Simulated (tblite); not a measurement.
# Geometry relaxation, with input and output: C$_{5}$H$_{10}$OSi (part 1 of 2)

The run: geometry relaxation of C$_{5}$H$_{10}$OSi. Method and program: GFN2-xTB geometry optimisation, gas phase (tblite 0.8.0).

It belongs to a series of runs on one base structure; here: constitutional isomer.

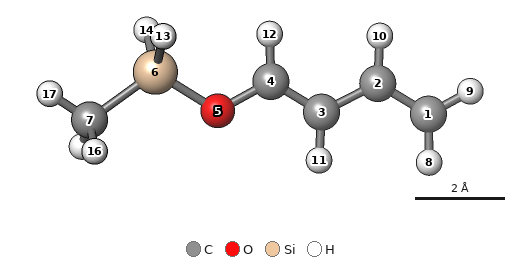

Fig. 1: The starting structure (ball-and-stick view, seen at a tilt; atoms are numbered from 1 in the order of the input). Bond lengths as drawn: C–C 1.35 to 1.43 Å, C–H 1.07 to 1.10 Å, C–O 1.38 Å, C–Si 1.84 Å, H–Si 1.48 to 1.49 Å and O–Si 1.68 Å.

The input
```
{"job": {"kind": "relax", "xc": "GFN2-xTB", "basis": "xTB"}, "charge": 0, "multiplicity": 1}
C      3.823000    -0.392200     1.379800
C      2.871000    -0.173800     0.440900
C      1.472600    -0.193000     0.747900
C      0.520700     0.028600    -0.190600
O     -0.813500     0.000300     0.147200
Si    -1.977600     0.265400    -1.028700
C     -3.693500     0.195800    -0.363300
H      3.571700    -0.578100     2.423700
H      4.871900    -0.375400     1.116700
H      3.177800     0.009800    -0.571700
H      1.154000    -0.380400     1.769100
H      0.754400     0.212000    -1.220000
H     -1.740700     1.595900    -1.636900
H     -1.807600    -0.747100    -2.103900
H     -3.909200    -0.778000     0.082300
H     -3.852200     0.949100     0.429200
H     -4.429500     0.373200    -1.146000
```

The first line tells a small driver script what to run in tblite; the rest is the geometry in Å.

Hardware: 1 CPU thread, shared host.

Launched with:
```bash
OMP_NUM_THREADS=1 python <driver script> task.json out
```

Log
```
step      E/eV     max force
  0    -587.39434    1.758
  1    -587.47584    1.047
  2    -587.50084    0.374
  3    -587.50913    0.257
  4    -587.51943    0.216
  5    -587.52286    0.233
  6    -587.52877    0.157
  7    -587.53176    0.141
  8    -587.53393    0.104
  9    -587.53570    0.089
 10    -587.53809    0.124
 11    -587.54111    0.148
 12    -587.54420    0.168
 13    -587.54685    0.136
 14    -587.54919    0.119
 15    -587.55169    0.142
 16    -587.55463    0.145
 17    -587.55768    0.124
 18    -587.56040    0.124
 19    -587.56291    0.129
 20    -587.56543    0.171
 21    -587.56770    0.157
 22    -587.56951    0.089
 23    -587.57073    0.074
 24    -587.57139    0.056
 25    -587.57178    0.048
 26    -587.57219    0.052
 27    -587.57278    0.079
 28    -587.57361    0.092
 29    -587.57465    0.088
 30    -587.57579    0.087
 31    -587.57703    0.088
 32    -587.57849    0.109
 33    -587.58025    0.122
 34    -587.58194    0.117
 35    -587.58332    0.099
 36    -587.58468    0.088
 37    -587.58598    0.090
 38    -587.58707    0.095
 39    -587.58807    0.071
 40    -587.58898    0.062
 41    -587.58981    0.062
 42    -587.59065    0.067
 43    -587.59146    0.077
 44    -587.59213    0.057
 45    -587.59260    0.046
 46    -587.59287    0.040
 47    -587.59301    0.030
 48    -587.59312    0.023
 49    -587.59321    0.018
 50    -587.59328    0.019
 51    -587.59334    0.018
 52    -587.59340    0.020
 53    -587.59347    0.020
 54    -587.59352    0.018
 55    -587.59356    0.016
 56    -587.59359    0.014
 57    -587.59363    0.015
 58    -587.59366    0.010
 59    -587.59367    0.005
```

Trajectory as extended XYZ (Å, eV, eV/Å), 29 of the 60 frames kept, from step=0 to step=59
```
17
Properties=species:S:1:pos:R:3:forces:R:3 step=0 energy=-587.39434
C     3.8230   -0.3922    1.3798   -0.6970   0.1860  -0.6050
C     2.8710   -0.1738    0.4409    1.0490  -0.3480   1.3670
C     1.4726   -0.1930    0.7479   -1.0340   0.2460  -0.7880
C     0.5207    0.0286   -0.1906   -0.1550  -0.3730   1.5400
O    -0.8135    0.0003    0.1472    0.1470   0.2230  -1.1170
Si   -1.9776    0.2654   -1.0287    1.3720   0.0330  -0.4840
C    -3.6935    0.1958   -0.3633   -0.9240   0.0540   1.1000
H     3.5717   -0.5781    2.4237    0.0930   0.0630  -0.4540
H     4.8719   -0.3754    1.1167   -0.1820  -0.0200   0.1260
H     3.1778    0.0098   -0.5717   -0.0930   0.0520  -0.2360
H     1.1540   -0.3804    1.7691    0.1510   0.0320  -0.1940
H     0.7544    0.2120   -1.2200    0.0540   0.0700  -0.2370
H    -1.7407    1.5959   -1.6369    0.0380  -0.1600   0.1180
H    -1.8076   -0.7471   -2.1039    0.0210   0.1410   0.2350
H    -3.9092   -0.7780    0.0823   -0.0480   0.1670  -0.0740
H    -3.8522    0.9491    0.4292   -0.0010  -0.3560  -0.4070
H    -4.4295    0.3732   -1.1460    0.2080  -0.0090   0.1110
17
Properties=species:S:1:pos:R:3:forces:R:3 step=2 energy=-587.50084
C     3.8196   -0.3906    1.3781   -0.1230   0.0630  -0.1740
C     2.8799   -0.1782    0.4559   -0.0070  -0.0450   0.1060
C     1.4615   -0.1901    0.7424   -0.0730   0.0440  -0.0670
C     0.5110    0.0233   -0.1723    0.1510  -0.0430  -0.0600
O    -0.8109    0.0054    0.1217   -0.0880   0.0740  -0.3560
Si   -1.9519    0.2664   -1.0394   -0.1510   0.0550  -0.1810
C    -3.7077    0.1962   -0.3430    0.3130  -0.0780  -0.0510
H     3.5740   -0.5765    2.4117    0.0070  -0.0030  -0.0650
H     4.8655   -0.3759    1.1202   -0.0280  -0.0110   0.0630
H     3.1744    0.0102   -0.5727   -0.1330  -0.0190   0.1170
H     1.1578   -0.3794    1.7632    0.0620   0.0010  -0.0020
H     0.7550    0.2125   -1.2191    0.0210  -0.0280   0.2550
H    -1.7392    1.5927   -1.6343    0.0800   0.0130   0.0140
H    -1.8067   -0.7442   -2.0986    0.0570  -0.0040   0.0510
H    -3.9115   -0.7761    0.0820   -0.1250  -0.1040   0.1070
H    -3.8535    0.9432    0.4227   -0.1170   0.0870   0.1250
H    -4.4242    0.3730   -1.1427    0.1540  -0.0030   0.1180
17
Properties=species:S:1:pos:R:3:forces:R:3 step=4 energy=-587.51943
C     3.8172   -0.3881    1.3743   -0.1020   0.0180  -0.0700
C     2.8743   -0.1801    0.4582   -0.0070  -0.0030   0.0480
C     1.4584   -0.1881    0.7423   -0.0420  -0.0250   0.0900
C     0.5121    0.0200   -0.1732   -0.0470  -0.0040   0.0150
O    -0.8134    0.0109    0.0948    0.0100  -0.0030  -0.0100
Si   -1.9554    0.2703   -1.0539   -0.0750   0.0410  -0.1010
C    -3.6940    0.1919   -0.3377   -0.0570  -0.0230   0.1490
H     3.5747   -0.5762    2.4045   -0.0370  -0.0190   0.0750
H     4.8621   -0.3765    1.1245    0.0500   0.0060  -0.0180
H     3.1649    0.0090   -0.5656   -0.0740   0.0100  -0.0720
H     1.1622   -0.3790    1.7619   -0.0060  -0.0100   0.0950
H     0.7583    0.2115   -1.2062    0.1610   0.0270  -0.1420
H    -1.7336    1.5941   -1.6337    0.0550   0.1240  -0.0740
H    -1.8027   -0.7447   -2.0954    0.0350  -0.0890  -0.1000
H    -3.9193   -0.7807    0.0883    0.0000   0.0280   0.0460
H    -3.8603    0.9452    0.4273    0.0110  -0.0610   0.0070
H    -4.4126    0.3726   -1.1345    0.1230  -0.0150   0.0620
17
Properties=species:S:1:pos:R:3:forces:R:3 step=6 energy=-587.52877
C     3.8126   -0.3859    1.3709    0.0160  -0.0300   0.0770
C     2.8667   -0.1809    0.4596   -0.0050   0.0210  -0.0120
C     1.4520   -0.1882    0.7474    0.0000  -0.0450   0.1020
C     0.5117    0.0175   -0.1738   -0.0820   0.0550  -0.1190
O    -0.8160    0.0148    0.0737    0.0130  -0.0210   0.0720
Si   -1.9624    0.2760   -1.0713    0.0850  -0.0090   0.0200
C    -3.6871    0.1871   -0.3242   -0.0570   0.0160   0.0410
H     3.5727   -0.5771    2.4032   -0.0350  -0.0020   0.0240
H     4.8613   -0.3765    1.1265   -0.0400   0.0160  -0.0420
H     3.1519    0.0088   -0.5650   -0.0590   0.0140  -0.0930
H     1.1647   -0.3796    1.7686   -0.0580  -0.0100   0.0980
H     0.7727    0.2123   -1.2056    0.1390   0.0010  -0.0720
H    -1.7255    1.6041   -1.6389    0.0000   0.0810  -0.0900
H    -1.7974   -0.7515   -2.1007   -0.0120  -0.0400  -0.1130
H    -3.9249   -0.7831    0.0971    0.0610  -0.0110   0.0650
H    -3.8644    0.9430    0.4327    0.0670  -0.0250   0.0780
H    -4.3956    0.3713   -1.1243   -0.0340  -0.0090  -0.0340
17
Properties=species:S:1:pos:R:3:forces:R:3 step=8 energy=-587.53393
C     3.8101   -0.3861    1.3716   -0.0100  -0.0140   0.0180
C     2.8628   -0.1802    0.4602   -0.0230   0.0050   0.0050
C     1.4467   -0.1901    0.7525   -0.0060  -0.0070  -0.0090
C     0.5111    0.0186   -0.1775    0.0480   0.0210  -0.0010
O    -0.8169    0.0155    0.0677    0.0350   0.0010  -0.0160
Si   -1.9629    0.2784   -1.0790    0.0780  -0.0140   0.0090
C    -3.6857    0.1853   -0.3164    0.0420   0.0160  -0.0540
H     3.5695   -0.5779    2.4048   -0.0200   0.0060  -0.0170
H     4.8591   -0.3756    1.1251   -0.0670   0.0130  -0.0250
H     3.1420    0.0094   -0.5693   -0.0610  -0.0030   0.0200
H     1.1625   -0.3805    1.7776   -0.0590   0.0070  -0.0190
H     0.7876    0.2129   -1.2097    0.0490  -0.0210   0.0570
H    -1.7216    1.6133   -1.6466   -0.0330  -0.0410  -0.0470
H    -1.7955   -0.7568   -2.1096   -0.0350   0.0570  -0.0340
H    -3.9241   -0.7848    0.1050    0.0740  -0.0080   0.0470
H    -3.8626    0.9407    0.4401    0.0690  -0.0060   0.0780
H    -4.3891    0.3700   -1.1207   -0.0820  -0.0110  -0.0120
17
Properties=species:S:1:pos:R:3:forces:R:3 step=11 energy=-587.54111
C     3.8022   -0.3880    1.3732   -0.0790   0.0310  -0.0850
C     2.8534   -0.1794    0.4633    0.0020  -0.0380   0.0640
C     1.4398   -0.1935    0.7596    0.0260   0.0250   0.0330
C     0.5175    0.0225   -0.1801    0.0050  -0.0360   0.0460
O    -0.8107    0.0170    0.0565    0.0210   0.0250  -0.0660
Si   -1.9541    0.2801   -1.0892   -0.1140   0.0160  -0.0350
C    -3.6779    0.1856   -0.3126    0.0450  -0.0070   0.0160
H     3.5615   -0.5782    2.4053   -0.0080  -0.0050   0.0110
H     4.8466   -0.3722    1.1187    0.0330  -0.0010  -0.0050
H     3.1184    0.0095   -0.5708   -0.0040  -0.0060   0.0660
H     1.1488   -0.3803    1.7846   -0.0370   0.0070  -0.0710
H     0.8161    0.2104   -1.2069   -0.0310   0.0000   0.0350
H    -1.7224    1.6170   -1.6652   -0.0280  -0.0970  -0.0080
H    -1.7992   -0.7530   -2.1276   -0.0230   0.0830   0.0130
H    -3.9080   -0.7853    0.1216    0.0950   0.0630  -0.0630
H    -3.8464    0.9340    0.4594    0.0750  -0.0430  -0.0960
H    -4.3926    0.3659   -1.1140    0.0210  -0.0170   0.1460
17
Properties=species:S:1:pos:R:3:forces:R:3 step=13 energy=-587.54685
C     3.7931   -0.3882    1.3722    0.0400   0.0110   0.0210
C     2.8424   -0.1810    0.4684    0.0080  -0.0200   0.0160
C     1.4342   -0.1945    0.7678   -0.0370   0.0220   0.0250
C     0.5238    0.0233   -0.1799   -0.0720  -0.0300  -0.0210
O    -0.8046    0.0209    0.0379   -0.0660   0.0200  -0.0180
Si   -1.9524    0.2828   -1.1020   -0.0820   0.0070  -0.0120
C    -3.6656    0.1851   -0.3078    0.0200  -0.0170   0.0480
H     3.5538   -0.5785    2.4045    0.0100  -0.0080   0.0210
H     4.8355   -0.3691    1.1129    0.0620  -0.0100   0.0060
H     3.0954    0.0090   -0.5663    0.0550   0.0030   0.0040
H     1.1333   -0.3798    1.7864   -0.0360  -0.0140   0.0430
H     0.8402    0.2079   -1.1999   -0.0460   0.0210  -0.0530
H    -1.7251    1.6132   -1.6832   -0.0190  -0.0170  -0.0260
H    -1.8043   -0.7430   -2.1431   -0.0160   0.0220  -0.0240
H    -3.8862   -0.7828    0.1332    0.0880  -0.0250  -0.0690
H    -3.8260    0.9258    0.4714    0.0690   0.0340  -0.0930
H    -4.3945    0.3609   -1.0967    0.0250   0.0000   0.1340
17
Properties=species:S:1:pos:R:3:forces:R:3 step=15 energy=-587.55169
C     3.7890   -0.3875    1.3727    0.0820  -0.0130   0.0770
C     2.8346   -0.1837    0.4737   -0.0080   0.0180  -0.0150
C     1.4271   -0.1935    0.7748   -0.0640  -0.0050  -0.0260
C     0.5242    0.0217   -0.1811   -0.0580   0.0050  -0.0480
O    -0.8050    0.0254    0.0226   -0.0800   0.0000   0.0280
Si   -1.9565    0.2852   -1.1125    0.0600  -0.0020  -0.0370
C    -3.6538    0.1836   -0.3020    0.0050  -0.0160   0.0260
H     3.5492   -0.5793    2.4052    0.0420  -0.0030   0.0120
H     4.8315   -0.3676    1.1092    0.0220  -0.0140   0.0260
H     3.0825    0.0087   -0.5615    0.0650  -0.0020  -0.0070
H     1.1183   -0.3802    1.7901   -0.0200  -0.0110   0.0650
H     0.8536    0.2073   -1.1973   -0.0680   0.0130  -0.0510
H    -1.7293    1.6082   -1.6989   -0.0160   0.0720  -0.0500
H    -1.8101   -0.7328   -2.1565   -0.0170  -0.0390  -0.0630
H    -3.8622   -0.7837    0.1369    0.0530  -0.1310   0.0120
H    -3.8046    0.9231    0.4742    0.0500   0.1110   0.0380
H    -4.3956    0.3573   -1.0736   -0.0480   0.0170   0.0100
17
Properties=species:S:1:pos:R:3:forces:R:3 step=17 energy=-587.55768
C     3.7867   -0.3870    1.3765   -0.0160  -0.0140   0.0160
C     2.8253   -0.1862    0.4819   -0.0100   0.0360   0.0110
C     1.4137   -0.1928    0.7824   -0.0010  -0.0340  -0.0620
C     0.5202    0.0200   -0.1853    0.0060   0.0330   0.0080
O    -0.8107    0.0310    0.0065   -0.0080  -0.0200   0.0230
Si   -1.9589    0.2884   -1.1297    0.0860   0.0130  -0.0890
C    -3.6388    0.1804   -0.2921   -0.0070  -0.0020  -0.0050
H     3.5466   -0.5808    2.4087    0.0760   0.0020   0.0140
H     4.8290   -0.3668    1.1062   -0.0400  -0.0140   0.0500
H     3.0716    0.0081   -0.5554    0.0430  -0.0160   0.0470
H     1.0968   -0.3814    1.7984    0.0230   0.0180  -0.0530
H     0.8647    0.2077   -1.1987   -0.1150  -0.0100   0.0180
H    -1.7367    1.6069   -1.7240   -0.0090   0.1070  -0.0470
H    -1.8194   -0.7223   -2.1797   -0.0080  -0.0720  -0.0670
H    -3.8247   -0.7938    0.1418    0.0140  -0.0700   0.0760
H    -3.7709    0.9272    0.4798    0.0320   0.0430   0.1100
H    -4.4013    0.3535   -1.0414   -0.0650   0.0020  -0.0500
17
Properties=species:S:1:pos:R:3:forces:R:3 step=19 energy=-587.56291
C     3.7833   -0.3874    1.3810   -0.0850  -0.0060  -0.0210
C     2.8168   -0.1862    0.4903    0.0130   0.0100   0.0290
C     1.4022   -0.1945    0.7857    0.0580  -0.0200  -0.0370
C     0.5155    0.0206   -0.1886    0.0070   0.0260   0.0410
O    -0.8169    0.0345   -0.0063    0.0190  -0.0170  -0.0270
Si   -1.9570    0.2924   -1.1510   -0.0340   0.0240  -0.0580
C    -3.6263    0.1774   -0.2829    0.0130   0.0160  -0.0230
H     3.5498   -0.5821    2.4136    0.0590  -0.0020   0.0450
H     4.8248   -0.3671    1.1071   -0.0510  -0.0080   0.0370
H     3.0657    0.0065   -0.5470    0.0240  -0.0090   0.0460
H     1.0794   -0.3813    1.8022    0.0420   0.0250  -0.1170
H     0.8659    0.2076   -1.2000   -0.1010  -0.0120   0.0210
H    -1.7439    1.6135   -1.7495   -0.0010   0.0530  -0.0170
H    -1.8281   -0.7182   -2.2052    0.0070  -0.0430  -0.0270
H    -3.7900   -0.8061    0.1506   -0.0030   0.1150   0.0560
H    -3.7384    0.9326    0.4906    0.0230  -0.1210   0.0370
H    -4.4097    0.3500   -1.0147    0.0100  -0.0310   0.0150
17
Properties=species:S:1:pos:R:3:forces:R:3 step=21 energy=-587.56770
C     3.7773   -0.3886    1.3857   -0.0230  -0.0080   0.0400
C     2.8107   -0.1850    0.4972    0.0240  -0.0250  -0.0040
C     1.3964   -0.1971    0.7842    0.0130   0.0280  -0.0120
C     0.5113    0.0231   -0.1893   -0.0360   0.0010  -0.0200
O    -0.8222    0.0360   -0.0185   -0.0230   0.0010  -0.0430
Si   -1.9565    0.2972   -1.1722   -0.0730   0.0090   0.0070
C    -3.6155    0.1761   -0.2773    0.0330   0.0180  -0.0260
H     3.5576   -0.5833    2.4204   -0.0080  -0.0090   0.0690
H     4.8177   -0.3683    1.1114   -0.0140   0.0020  -0.0040
H     3.0644    0.0046   -0.5375    0.0280   0.0130  -0.0240
H     1.0702   -0.3796    1.7975    0.0190  -0.0030  -0.0260
H     0.8577    0.2069   -1.2000   -0.0170   0.0100  -0.0480
H    -1.7491    1.6240   -1.7701    0.0000  -0.0300   0.0140
H    -1.8339   -0.7196   -2.2267    0.0120   0.0200   0.0250
H    -3.7649   -0.8090    0.1622   -0.0010   0.1560   0.0160
H    -3.7127    0.9293    0.5027    0.0160  -0.1470  -0.0240
H    -4.4155    0.3454   -0.9940    0.0490  -0.0350   0.0590
17
Properties=species:S:1:pos:R:3:forces:R:3 step=23 energy=-587.57073
C     3.7715   -0.3901    1.3917    0.0230  -0.0080   0.0570
C     2.8066   -0.1858    0.5021    0.0030  -0.0200  -0.0210
C     1.3918   -0.1970    0.7825   -0.0380   0.0390  -0.0230
C     0.5074    0.0249   -0.1917   -0.0230  -0.0080  -0.0680
O    -0.8269    0.0376   -0.0312   -0.0250   0.0060  -0.0150
Si   -1.9593    0.3010   -1.1876    0.0040  -0.0060   0.0130
C    -3.6045    0.1761   -0.2750    0.0100   0.0020  -0.0050
H     3.5614   -0.5846    2.4290   -0.0440  -0.0050   0.0390
H     4.8108   -0.3687    1.1136    0.0010   0.0010  -0.0040
H     3.0631    0.0040   -0.5317    0.0360   0.0120  -0.0290
H     1.0629   -0.3788    1.7935    0.0020  -0.0140   0.0290
H     0.8536    0.2068   -1.2021    0.0250   0.0180  -0.0670
H    -1.7534    1.6284   -1.7852   -0.0020  -0.0390   0.0170
H    -1.8380   -0.7176   -2.2413    0.0090   0.0330   0.0320
H    -3.7449   -0.8030    0.1724    0.0010   0.0090   0.0180
H    -3.6916    0.9190    0.5116    0.0090  -0.0120   0.0150
H    -4.4176    0.3398   -0.9747    0.0090  -0.0060   0.0130
17
Properties=species:S:1:pos:R:3:forces:R:3 step=25 energy=-587.57178
C     3.7691   -0.3908    1.3962   -0.0180  -0.0020   0.0060
C     2.8045   -0.1875    0.5042   -0.0090   0.0010  -0.0010
C     1.3873   -0.1949    0.7815   -0.0050   0.0110  -0.0280
C     0.5050    0.0249   -0.1963    0.0180  -0.0010  -0.0370
O    -0.8297    0.0390   -0.0379    0.0190   0.0000  -0.0050
Si   -1.9607    0.3024   -1.1939    0.0150  -0.0050   0.0090
C    -3.5987    0.1759   -0.2733   -0.0100  -0.0080   0.0250
H     3.5598   -0.5855    2.4346   -0.0370   0.0030  -0.0010
H     4.8079   -0.3688    1.1138   -0.0170  -0.0050   0.0220
H     3.0633    0.0043   -0.5301    0.0270  -0.0040   0.0160
H     1.0579   -0.3791    1.7936    0.0040   0.0030  -0.0240
H     0.8548    0.2077   -1.2065    0.0100   0.0090  -0.0330
H    -1.7559    1.6274   -1.7925    0.0020  -0.0060   0.0060
H    -1.8400   -0.7137   -2.2474    0.0090   0.0050   0.0080
H    -3.7333   -0.8012    0.1775   -0.0020  -0.0440   0.0190
H    -3.6796    0.9149    0.5161    0.0040   0.0360   0.0290
H    -4.4188    0.3371   -0.9637   -0.0110   0.0060  -0.0120
17
Properties=species:S:1:pos:R:3:forces:R:3 step=27 energy=-587.57278
C     3.7662   -0.3916    1.4005   -0.0490   0.0040  -0.0300
C     2.8039   -0.1886    0.5046    0.0040   0.0210   0.0130
C     1.3848   -0.1920    0.7769    0.0440  -0.0240  -0.0180
C     0.5042    0.0249   -0.2036    0.0410   0.0110   0.0100
O    -0.8302    0.0394   -0.0413    0.0510  -0.0040  -0.0060
Si   -1.9612    0.3025   -1.1955   -0.0250   0.0000   0.0200
C    -3.5971    0.1753   -0.2705   -0.0130  -0.0100   0.0410
H     3.5552   -0.5859    2.4393   -0.0310   0.0070  -0.0260
H     4.8052   -0.3696    1.1169   -0.0280  -0.0100   0.0420
H     3.0691    0.0043   -0.5286    0.0120  -0.0130   0.0340
H     1.0574   -0.3791    1.7905   -0.0100   0.0210  -0.0750
H     0.8541    0.2096   -1.2145   -0.0040  -0.0030   0.0020
H    -1.7569    1.6262   -1.7940    0.0020   0.0180  -0.0030
H    -1.8393   -0.7116   -2.2481    0.0070  -0.0190  -0.0160
H    -3.7292   -0.8024    0.1819   -0.0020  -0.0180   0.0010
H    -3.6741    0.9145    0.5206   -0.0040   0.0150  -0.0030
H    -4.4195    0.3360   -0.9594    0.0050   0.0040   0.0140
17
Properties=species:S:1:pos:R:3:forces:R:3 step=30 energy=-587.57579
C     3.7513   -0.3942    1.4131    0.0150   0.0040   0.0020
C     2.8028   -0.1881    0.5051    0.0490   0.0270  -0.0210
C     1.3840   -0.1866    0.7575    0.0410  -0.0440  -0.0030
C     0.5087    0.0276   -0.2272    0.0130   0.0280   0.0290
O    -0.8237    0.0401   -0.0554    0.0140  -0.0010  -0.0020
Si   -1.9652    0.3029   -1.1975   -0.0200  -0.0050   0.0060
C    -3.5933    0.1719   -0.2554    0.0160  -0.0020   0.0030
H     3.5334   -0.5858    2.4501   -0.0490   0.0000  -0.0110
H     4.7907   -0.3743    1.1353    0.0290  -0.0160   0.0580
H     3.0894    0.0028   -0.5204    0.0000   0.0020  -0.0520
H     1.0539   -0.3754    1.7684   -0.0680   0.0200  -0.0320
H     0.8533    0.2150   -1.2396    0.0110  -0.0140   0.0260
H    -1.7592    1.6260   -1.7984   -0.0210   0.0170   0.0030
H    -1.8355   -0.7087   -2.2520   -0.0240  -0.0200  -0.0180
H    -3.7191   -0.8075    0.1987   -0.0070   0.0370  -0.0240
H    -3.6593    0.9137    0.5364   -0.0260  -0.0280  -0.0460
H    -4.4190    0.3327   -0.9429    0.0260  -0.0050   0.0830
```

The GFN2-xTB geometry optimisation behind this (17 atoms in its input) needed 0.3 s of wall time on one thread of Arm Neoverse V2, with a peak memory of 0.18 GiB. The machine was shared with other jobs, which can slow a run.
